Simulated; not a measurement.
# ScCu: random occupations of a lattice

This session takes ScCu and sets out to place the elements on a lattice in several ways and compare the relaxed cells.

Program: an electronic-structure code. Level of theory: DFT PBE, scalar-relativistic, plane waves, PAW. These are calculated values, not measurements.

### Step 1. The structure to begin with

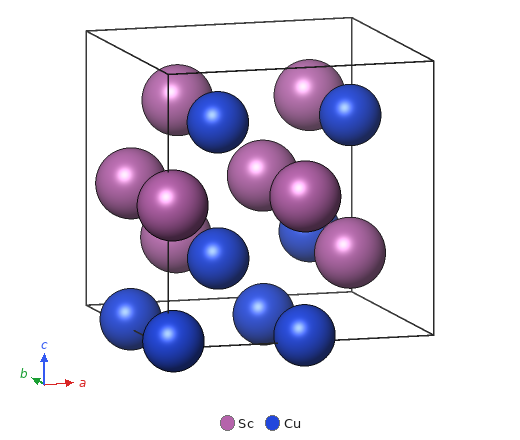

Start, viewed slightly off an axis; scandium pink, copper blue. Each atom of the cell is drawn once.

The sites of an ideal bcc lattice, at a guessed lattice constant, take 8 Cu, 8 Sc (sublattices apart by semicolons), with a shake of 0.02 Å. Warren-Cowley parameters of the first shell (negative: unlike neighbours preferred): Cu-Sc +0.00. In a cell this small the draw can fall short of the order aimed at.

Structure file:

```cif
data_structure
_symmetry_space_group_name_H-M 'P 1'
_symmetry_Int_Tables_number 1
_cell_length_a 6.6403
_cell_length_b 6.6403
_cell_length_c 6.6403
_cell_angle_alpha 90.000
_cell_angle_beta 90.000
_cell_angle_gamma 90.000
_cell_volume 292.80
loop_
_atom_site_label
_atom_site_type_symbol
_atom_site_fract_x
_atom_site_fract_y
_atom_site_fract_z
_atom_site_occupancy
Sc1 Sc 0.00300 0.00069 0.49775 1
Sc2 Sc 0.50150 0.99648 0.50700 1
Sc3 Sc 0.75001 0.25641 0.24811 1
Sc4 Sc 0.99880 0.49271 0.50064 1
Sc5 Sc 0.24825 0.75179 0.25056 1
Sc6 Sc 0.49727 0.50155 0.50297 1
Sc7 Sc 0.25275 0.75037 0.75070 1
Sc8 Sc 0.75067 0.75176 0.74483 1
Cu1 Cu 0.00660 0.00274 0.00224 1
Cu2 Cu 0.50045 0.00345 0.99922 1
Cu3 Cu 0.00001 0.50104 0.00358 1
Cu4 Cu 0.25302 0.25515 0.25178 1
Cu5 Cu 0.50081 0.50072 0.99736 1
Cu6 Cu 0.25183 0.25528 0.74856 1
Cu7 Cu 0.74969 0.74659 0.24954 1
Cu8 Cu 0.75043 0.25550 0.75077 1
```

### Step 2. Relaxation without symmetry, coarse mesh

A cheap relaxation: coarse mesh, no symmetry, loose thresholds.

Contents of input.yaml:

```yaml
crystal:
  lattice:
    - [6.64034064, 0.0, 0.0]
    - [0.0, 6.64034064, 0.0]
    - [0.0, 0.0, 6.64034064]
  atoms:
    - { symbol: Sc, position: [0.002997365, 0.0006932028, 0.4977518099] }
    - { symbol: Sc, position: [0.5014992138, 0.9964785572, 0.5069983109] }
    - { symbol: Sc, position: [0.7500054011, 0.2564142396, 0.2481109048] }
    - { symbol: Sc, position: [0.9988002611, 0.4927080506, 0.5006389598] }
    - { symbol: Sc, position: [0.2482476735, 0.751792539, 0.2505602445] }
    - { symbol: Sc, position: [0.4972730893, 0.5015547476, 0.5029709439] }
    - { symbol: Sc, position: [0.2527451341, 0.7503736102, 0.7507017306] }
    - { symbol: Sc, position: [0.7506704403, 0.7517630756, 0.7448322871] }
    - { symbol: Cu, position: [0.0066002312, 0.0027448111, 0.0022374057] }
    - { symbol: Cu, position: [0.500448003, 0.0034542314, 0.9992236522] }
    - { symbol: Cu, position: [8.4535e-06, 0.5010368407, 0.0035779769] }
    - { symbol: Cu, position: [0.2530206872, 0.2551526338, 0.2517836469] }
    - { symbol: Cu, position: [0.5008147342, 0.5007152798, 0.9973600848] }
    - { symbol: Cu, position: [0.2518317788, 0.2552848338, 0.7485631959] }
    - { symbol: Cu, position: [0.749689082, 0.7465891448, 0.2495376129] }
    - { symbol: Cu, position: [0.7504319932, 0.2554990087, 0.7507684923] }
  symmetry: { detect: false }
basis:
  ecutwfc: 420
kpoints:
  mp_grid: { grid: [2, 2, 2], shift: [0.5, 0.5, 0.5] }
hamiltonian:
  xc: pbe
scf:
  occupations: { method: gaussian, width: 0.1 }
  lower_state_search: "off"
output:
  forces: true
  stress: true
  eigenvalues: true
relax:
  adjacent_minimum: "off"
  f_tol: 0.04
  max_steps: 50
  cell: { stress_tol: 0.3 }
```

The run is started by

```sh
$ dft run input.yaml --threads 4 --pin off --max-ram 9216MiB --backend cpu --events-out ev --progress --plain --runs-dir out
```

Output, shortened:

```text
Warning: RAYON_NUM_THREADS=4 ignored (pool sized by the plan → 4); use --threads N
[...]
Pseudopotentials: kind: paw
Pseudopotential: Sc, paw, valence charge 11, recommended cutoff 420 eV (normal), Sc.paw
Pseudopotential: Cu, paw, valence charge 19, recommended cutoff 420 eV (normal), Cu.paw
Functional definition: PBE
[...]
Crystal: 16 atoms, lattice volume = 292.800 Å³
Basis set: ecut = 420 eV, 5743 PW (Γ), exchange–correlation on 90×90×90 points (8 copies of the dense FFT grid, shifted against one another)
Bands: 144, of which v1, the nominal top of the filled ones, is band 120 counted from 1 (119 counted from 0)
Symmetry: 1 space group operations
k-points: 4 of 8 (time reversal used)
[...]
relax step  12: F+E_penalty+E_count = -70089.81046981 eV  Δ(F+E_penalty+E_count) = -2.671e-2 eV  max|allowed force component| = 8.371e-2 eV/Å  Δτ_max = 0.1064 Å  P = -0.101 GPa  Ω = 285.426 Å³  energy of the carried Pulay correction = +2.196e-3 eV  (9 SCF iters, dr2 threshold 1.60e-6 eV, accepted)
relax step  13: F+E_penalty+E_count = -70089.81674041 eV  Δ(F+E_penalty+E_count) = -6.271e-3 eV  max|allowed force component| = 3.002e-2 eV/Å  Δτ_max = 0.0569 Å  P = -0.013 GPa  Ω = 284.915 Å³  energy of the carried Pulay correction = +2.350e-3 eV  (8 SCF iters, dr2 threshold 4.38e-7 eV, accepted)
[...]
SCF iter   6: F=—  HF=-70089.816382 eV  |F-HF|=—  |Δ(HF+E_count)|=   1.71e-8  Δρ=4.98e-6  dr2=4.42e-8  ethr=1.28e-11  ⟨swp⟩=2.0  Hψ=1048  notcnv=0
```

### Step 3. The output, continued: elements placed on the bcc lattice at random

The log, continued:

```text
SCF iter   7: F=-70089.816382 eV  HF=-70089.816382 eV  |F-HF|=3.20e-10  |Δ(HF+E_count)|=   6.87e-9  Δρ=4.48e-7  dr2=7.28e-10  ethr=2.40e-12  ⟨swp⟩=3.0  Hψ=1826  notcnv=0
SCF 14 converged in 7 iterations: F = -70089.816382 eV  dr2 = 7.28e-10
relax step  14: F+E_penalty+E_count = -70089.81638166 eV  Δ(F+E_penalty+E_count) = +3.588e-4 eV  max|allowed force component| = 3.020e-2 eV/Å  Δτ_max = 0.0000 Å  P = +0.013 GPa  Ω = 284.915 Å³  stress off target by 1.02e-1 GPa  SCF on the basis re-selected at this cell (its energy is not comparable with the rows above)  (7 SCF iters)
basis re-selected at this cell: Δ(F+E_penalty+E_count) = +3.588e-4 eV, ΔP = +0.026 GPa vs the last step (what re-selecting the basis moved, of the pressure what is left beyond the Pulay correction that the steps carried, after the strain that the cell walked since its last selection, with what the two solves' SCF thresholds leave and, on support functions, any second-order correction that the steps lacked; it is no measure of the basis error at this ecutwfc). The dense FFT grid was sized anew with the basis: this SCF ran on 45×45×48 points, the steps before it on 45×45×45, so part of this shift can come from that change (see relax.cell in the input reference). This SCF's stress stands 1.02e-1 GPa from its target on what of the cell is left free (relax.cell.stress_tol is 3.00e-1 GPa) and its largest allowed force component is 3.02e-2 eV/Å (relax.f_tol is 4.00e-2 eV/Å): within both
SCF converged after 7 iterations
Free energy (F): -70089.816382 eV
Harris-Foulkes:  -70089.816382 eV  (|F-HF|=3.20e-10)
Internal energy: -70089.772778 eV  (E = F + TS)
E sigma→0 (E₀):  -70089.794580 eV
Entropy (-TS):   -0.043604 eV (-2.725 meV/atom)
Fermi energy:    12.145579 eV
--- Per-component energies (eV) ---
  E_band       = -4742.773561
  E_kinetic    = 4485.547324
  E_local      = -50467.907722  (includes V_loc(G=0)·N_el)
  E_nonlocal   = 3748.321722
  E_hartree    = 21974.753065
  E_xc         = -1553.309239
  E_vxc        = -1960.471323  (∫ρ·V_xc dr)
  E_paw        = -20921.684007  (= ΣΔE_a)
  E_vpaw       = -4497.769835  (= ΣTr[D̂ρ^β])
  E_aug_tail   = 0.002238  (compensation charges beyond the density's cutoff)
  E_ewald      = -27355.496158
  E_smearing   = -0.043604  (= −TS)
  E_closure    = 0.000000  (closes the sum)
  Σ components = -70089.816382   (vs F -70089.816382, Δ=0.00e0)
--- Forces (eV/Å), atoms counted from 1 ---
  atom   1  Sc     0.00675515     0.00936417     0.00866657
  atom   2  Sc    -0.01775134     0.03020122    -0.01159899
  atom   3  Sc    -0.00898774     0.01287175    -0.00272775
  atom   4  Sc    -0.00352940     0.00362972     0.01561862
  atom   5  Sc     0.00872608    -0.00575787    -0.00568644
  atom   6  Sc    -0.01323275    -0.00134484    -0.01691685
  atom   7  Sc     0.02261515    -0.02055592    -0.00112934
  atom   8  Sc    -0.00574008    -0.02783047    -0.02413607
  atom   9  Cu     0.01028229     0.00392223    -0.00586295
  atom  10  Cu    -0.01348501     0.00671247     0.01781198
  atom  11  Cu     0.00923961     0.00593773     0.00629571
  atom  12  Cu    -0.00446619    -0.00969127     0.00929742
  atom  13  Cu    -0.00612186    -0.01057808    -0.00064622
  atom  14  Cu     0.01721492     0.00950493     0.00538276
  atom  15  Cu     0.00861353    -0.00179831     0.00341907
  atom  16  Cu    -0.01012885    -0.00458903     0.00221320
  max |Σ_I F_I| component: 3.50e-6 eV/Å
--- Stress (GPa, compression-positive) ---
       -0.076078       0.025843       0.008951
        0.025843       0.049001       0.040622
        0.008951       0.040622       0.065291
  P = ⅓ Tr σ = 0.0127 GPa (0.127 kbar)
--- Band table (eV) ---
  k-point 0: bands = ["-100.9366", "-100.9271", "-100.8922", "-100.8170", "-100.7181", "-100.7050", "-100.7006", "-100.6226", "-58.3493", "-58.3392", "-58.3119", "-58.3046", "-58.2935", "-58.2520", "-58.2361", "-58.2329", "-58.2019", "-58.1978", "-58.1538", "-58.1488", "-58.1404", "-58.1298", "-58.1146", "-58.0684", "-58.0625", "-58.0612", "-58.0564", "-58.0290", "-57.9931", "-57.9913", "-57.9787", "-57.9255", "-37.6236", "-37.5487", "-37.5061", "-37.4308", "-37.4030", "-37.3986", "-37.3691", "-37.2814", "-16.3232", "-16.2792", "-16.2691", "-16.2516", "-16.2254", "-16.2105", "-16.1938", "-16.1836", "-16.1706", "-16.1496", "-16.1345", "-16.1064", "-16.0873", "-16.0548", "-16.0372", "-16.0140", "-15.9881", "-15.9813", "-15.9658", "-15.9529", "-15.9348", "-15.8801", "-15.8581", "-15.8436", "5.3503", "7.0758", "7.1924", "7.4258", "7.8988", "8.0143", "8.0532", "8.1708", "8.1910", "8.3040", "8.3507", "8.3621", "8.4418", "8.4908", "8.5619", "8.6270", "8.6923", "8.7226", "8.7524", "8.7858", "8.7942", "8.8299", "8.8711", "8.9260", "8.9595", "9.0069", "9.0234", "9.0631", "9.0950", "9.1454", "9.1621", "9.2065", "9.2570", "9.3049", "9.3569", "9.3943", "9.4409", "9.4991", "9.5507", "9.5791", "9.5992", "9.6620", "9.6950", "9.7567", "9.8252", "10.1743", "10.2393", "10.5573", "10.7244", "10.9207", "11.1716", "11.4368", "11.6917", "11.8364", "12.0004", "12.0561", "12.2739", "12.2955", "12.4334", "12.5677", "12.6100", "12.6972", "12.8761", "12.8955", "13.1421", "13.1899", "13.3342", "13.4164", "13.5049", "13.5795", "13.7047", "13.7897", "13.9725", "14.1401", "14.3623", "14.4233", "14.5907", "14.6923", "14.7652", "14.8771"]
  k-point 1: bands = ["-100.9366", "-100.9271", "-100.8922", "-100.8170", "-100.7180", "-100.7050", "-100.7006", "-100.6226", "-58.3493", "-58.3392", "-58.3119", "-58.3046", "-58.2935", "-58.2520", "-58.2361", "-58.2329", "-58.2019", "-58.1978", "-58.1538", "-58.1488", "-58.1404", "-58.1298", "-58.1146", "-58.0684", "-58.0625", "-58.0612", "-58.0564", "-58.0290", "-57.9931", "-57.9912", "-57.9787", "-57.9255", "-37.6236", "-37.5487", "-37.5062", "-37.4307", "-37.4030", "-37.3986", "-37.3691", "-37.2814", "-16.3285", "-16.2836", "-16.2612", "-16.2519", "-16.2232", "-16.2162", "-16.1923", "-16.1842", "-16.1657", "-16.1445", "-16.1338", "-16.0998", "-16.0896", "-16.0635", "-16.0368", "-16.0164", "-15.9881", "-15.9834", "-15.9651", "-15.9515", "-15.9358", "-15.8795", "-15.8583", "-15.8429", "5.4038", "6.8454", "7.2489", "7.4550", "7.9116", "7.9453", "8.0738", "8.1288", "8.2088", "8.3215", "8.3325", "8.3666", "8.4479", "8.5360", "8.6410", "8.6618", "8.6709", "8.7292", "8.7500", "8.7885", "8.8198", "8.8693", "8.8957", "8.9235", "8.9696", "8.9931", "9.0050", "9.0732", "9.0775", "9.1186", "9.1494", "9.2307", "9.2734", "9.3102", "9.3638", "9.3922", "9.4139", "9.4562", "9.5226", "9.5667", "9.6046", "9.6265", "9.6940", "9.7446", "9.8616", "10.1410", "10.4003", "10.5630", "10.7653", "11.0080", "11.2388", "11.4023", "11.5403", "11.7193", "11.8004", "12.0127", "12.2362", "12.3344", "12.5504", "12.5628", "12.7138", "12.8048", "12.9413", "13.0189", "13.1008", "13.2409", "13.2840", "13.3238", "13.5057", "13.5838", "13.6606", "13.9537", "14.0325", "14.1694", "14.2182", "14.4477", "14.4601", "14.7084", "14.8493", "14.8753"]
  k-point 2: bands = ["-100.9366", "-100.9271", "-100.8922", "-100.8170", "-100.7180", "-100.7050", "-100.7006", "-100.6226", "-58.3493", "-58.3392", "-58.3119", "-58.3046", "-58.2935", "-58.2520", "-58.2361", "-58.2329", "-58.2019", "-58.1978", "-58.1538", "-58.1488", "-58.1404", "-58.1298", "-58.1146", "-58.0684", "-58.0625", "-58.0612", "-58.0564", "-58.0290", "-57.9931", "-57.9912", "-57.9787", "-57.9255", "-37.6236", "-37.5487", "-37.5061", "-37.4308", "-37.4030", "-37.3986", "-37.3691", "-37.2814", "-16.3232", "-16.2789", "-16.2696", "-16.2514", "-16.2255", "-16.2105", "-16.1939", "-16.1836", "-16.1707", "-16.1493", "-16.1349", "-16.1066", "-16.0870", "-16.0548", "-16.0371", "-16.0142", "-15.9889", "-15.9801", "-15.9658", "-15.9531", "-15.9348", "-15.8797", "-15.8585", "-15.8435", "5.3482", "7.0796", "7.1929", "7.4278", "7.9002", "8.0141", "8.0543", "8.1697", "8.1908", "8.3025", "8.3485", "8.3640", "8.4427", "8.4897", "8.5641", "8.6292", "8.6922", "8.7205", "8.7517", "8.7861", "8.7922", "8.8278", "8.8715", "8.9265", "8.9601", "9.0113", "9.0213", "9.0639", "9.0929", "9.1466", "9.1617", "9.2056", "9.2542", "9.3068", "9.3568", "9.3959", "9.4420", "9.4972", "9.5515", "9.5794", "9.5987", "9.6614", "9.6954", "9.7578", "9.8254", "10.1709", "10.2365", "10.5546", "10.7203", "10.9177", "11.1733", "11.4333", "11.6960", "11.8410", "12.0007", "12.0595", "12.2682", "12.2976", "12.4403", "12.5694", "12.6118", "12.6958", "12.8751", "12.8968", "13.1423", "13.1902", "13.3229", "13.4196", "13.5048", "13.5802", "13.7054", "13.7928", "13.9750", "14.1351", "14.3574", "14.4188", "14.5902", "14.6924", "14.7618", "14.8758"]
  k-point 3: bands = ["-100.9366", "-100.9271", "-100.8922", "-100.8170", "-100.7180", "-100.7050", "-100.7006", "-100.6226", "-58.3493", "-58.3392", "-58.3119", "-58.3046", "-58.2935", "-58.2520", "-58.2361", "-58.2329", "-58.2019", "-58.1978", "-58.1538", "-58.1488", "-58.1404", "-58.1298", "-58.1146", "-58.0684", "-58.0625", "-58.0612", "-58.0564", "-58.0290", "-57.9931", "-57.9913", "-57.9787", "-57.9255", "-37.6236", "-37.5487", "-37.5062", "-37.4307", "-37.4030", "-37.3986", "-37.3691", "-37.2814", "-16.3286", "-16.2838", "-16.2608", "-16.2523", "-16.2233", "-16.2159", "-16.1920", "-16.1842", "-16.1659", "-16.1444", "-16.1341", "-16.0993", "-16.0897", "-16.0637", "-16.0367", "-16.0164", "-15.9889", "-15.9825", "-15.9651", "-15.9516", "-15.9357", "-15.8798", "-15.8583", "-15.8427", "5.4029", "6.8469", "7.2494", "7.4557", "7.9115", "7.9456", "8.0725", "8.1290", "8.2067", "8.3213", "8.3322", "8.3687", "8.4482", "8.5359", "8.6414", "8.6603", "8.6719", "8.7291", "8.7514", "8.7890", "8.8191", "8.8687", "8.8971", "8.9228", "8.9659", "8.9922", "9.0060", "9.0749", "9.0765", "9.1165", "9.1507", "9.2306", "9.2728", "9.3125", "9.3625", "9.3937", "9.4140", "9.4553", "9.5224", "9.5677", "9.6049", "9.6266", "9.6924", "9.7467", "9.8618", "10.1409", "10.4002", "10.5626", "10.7672", "11.0044", "11.2394", "11.4017", "11.5389", "11.7171", "11.7999", "12.0161", "12.2356", "12.3328", "12.5502", "12.5702", "12.7131", "12.8046", "12.9401", "13.0199", "13.0978", "13.2400", "13.2845", "13.3298", "13.5059", "13.5742", "13.6626", "13.9523", "14.0370", "14.1745", "14.2189", "14.4483", "14.4570", "14.7064", "14.8480", "14.8749"]
--- Relaxed structure (13 steps of the walk, 13 accepted, 1 SCFs on fresh bases) ---
  F+E_penalty+E_count = -70089.81638166 eV   max|allowed force component| = 3.020e-2 eV/Å   (the final SCF, on the basis selected at the relaxed cell)
  cell:  # Å, volume = 284.9153 Å³
    - [6.61213828108432, -0.007803506007806587, 0.339797241555305]
    - [-0.007803506007806587, 6.231359586802814, -0.0043466039458478845]
    - [0.339797241555305, -0.0043466039458478845, 6.932456222009389]
  atoms:
    - { symbol: Sc, position: [0.0004344214944948209, 0.008778779016863112, 0.46672162816117607] }
    - { symbol: Sc, position: [0.5156867243656844, 1.010664713669366, 0.5349409396405955] }
    - { symbol: Sc, position: [0.7077577073950477, 0.250798003381637, 0.15244158423405962] }
    - { symbol: Sc, position: [1.0011480666945678, 0.49301770364205566, 0.4661218934266258] }
    - { symbol: Sc, position: [0.35089774385164707, 0.7519674021630548, 0.1975823404645615] }
    - { symbol: Sc, position: [0.5152451826577833, 0.4908784654341895, 0.5353600697994224] }
    - { symbol: Sc, position: [0.19501268066240768, 0.7515687558758792, 0.7883342388681212] }
    - { symbol: Sc, position: [0.7319330475839441, 0.7534277985101139, 0.8781335957159512] }
    - { symbol: Cu, position: [0.05910269086428794, 0.03875886241010233, 0.06409781717339398] }
    - { symbol: Cu, position: [0.4341617353726406, 0.059722378916060755, 0.9223397025492042] }
    - { symbol: Cu, position: [0.05944493437734632, 0.46320627443978135, 0.0632999146414714] }
    - { symbol: Cu, position: [0.3013493733156408, 0.25157943620484785, 0.25590641951594906] }
    - { symbol: Cu, position: [0.4343737837819683, 0.444533101320047, 0.9233869341438197] }
    - { symbol: Cu, position: [0.15801026637676843, 0.25051091914062285, 0.7499983048809808] }
    - { symbol: Cu, position: [0.7811262736325374, 0.7506255446392565, 0.2510625086521688] }
    - { symbol: Cu, position: [0.7693989088732354, 0.2522166679361229, 0.7558893672324998] }
```

Wall time 58 s (4 threads of Intel Xeon 6975P-C (Granite Rapids), shared host); peak memory 1.1 GiB.

Step by step:

| step | energy from step 1 (eV/cell) | largest force component (eV/Å) | pressure (GPa) | volume (Å³) |
| --- | --- | --- | --- | --- |
| 1 | 0.0000 | 2.4786 | -2.24 | 292.80 |
| 2 | -1.3534 | 1.6454 | -1.50 | 286.85 |
| 3 | -2.1285 | 1.0069 | -0.16 | 281.10 |
| 4 | -2.6987 | 0.6345 | 0.45 | 279.44 |
| 5 | -3.1549 | 0.3345 | 0.70 | 279.59 |
| 6 | -3.3445 | 0.2880 | 0.34 | 283.61 |
| 7 | -3.4332 | 0.1980 | 0.06 | 284.89 |
| 8 | -3.5533 | 0.1130 | -0.21 | 286.16 |
| 9 | -3.6333 | 0.2120 | 0.27 | 285.43 |
| 10 | -3.8007 | 0.1264 | 0.46 | 283.60 |
| 11 | -3.8549 | 0.1738 | 0.32 | 283.47 |
| 12 | -3.8817 | 0.0837 | -0.10 | 285.43 |
| 13 | -3.8879 | 0.0300 | -0.01 | 284.92 |
| 14 | -3.8876 | 0.0302 | 0.01 | 284.92 |

Step 1 is the start. Step 14 repeats the geometry before on a plane-wave basis chosen anew for that cell, so the energy can jump there without any move; the table keeps such jumps.

| input's cell | before | after | change |
| --- | --- | --- | --- |
| a (Å) | 6.640 | 6.621 | -0.3 % |
| b (Å) | 6.640 | 6.231 | -6.2 % |
| c (Å) | 6.640 | 6.941 | +4.5 % |
| α (°) | 90.00 | 90.08 | +0.08° |
| β (°) | 90.00 | 84.25 | -5.75° |
| γ (°) | 90.00 | 90.14 | +0.14° |
| volume (Å³/atom) | 18.30 | 17.81 | -2.7 % |

Largest move: Sc8, 0.92 Å, apart from the change of the cell.

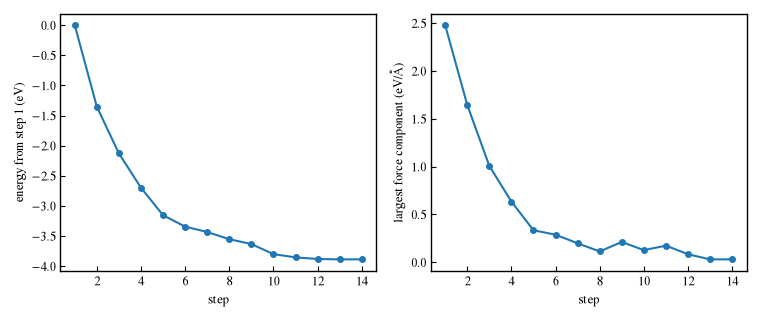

Energy and largest force along the relaxation.

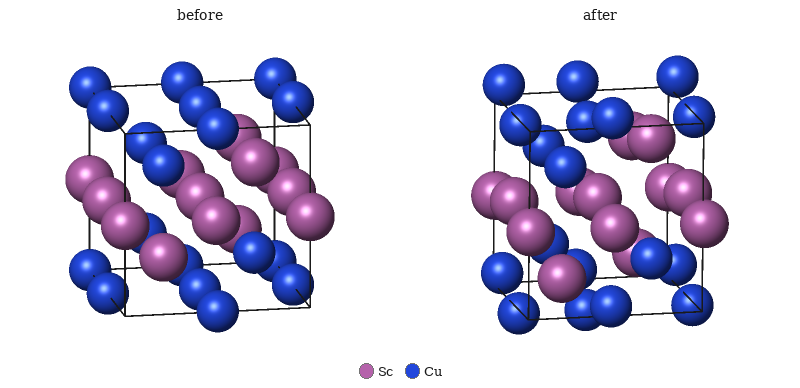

Before and after, at one scale, seen slightly off an axis. One cell is drawn; atoms on the faces stand again on the opposite ones.

[end of part 1 of 2]
